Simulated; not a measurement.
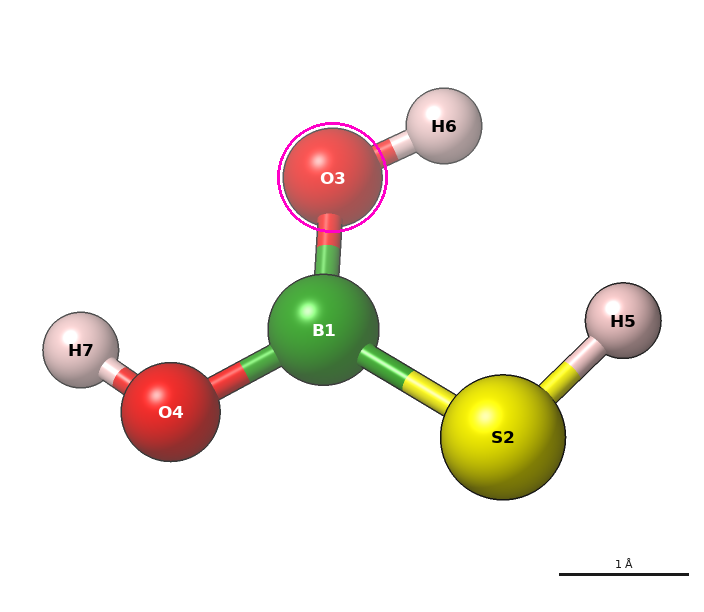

Orthographic view. Atoms fade into the background with distance from the viewer. The computed structure is the end point of a PBE0-D4/def2-TZVP optimisation.

### Which atoms are bonded to the circled atom?

The circled atom is O3; it is bonded to B1, H6.

### Which two atoms are farthest apart in space?

H5 and H7, 4.33 Å.

### What is the shortest path along bonds from the circled atom to H5?

O3–B1–S2–H5, 3 bonds; through space the two are 2.79 Å apart.

Run time: the PBE0-D4/def2-TZVP relaxation behind this (7 atoms in its input) took 9 s on 4 threads of Arm Neoverse V2. The host was shared, and the program was a development build.
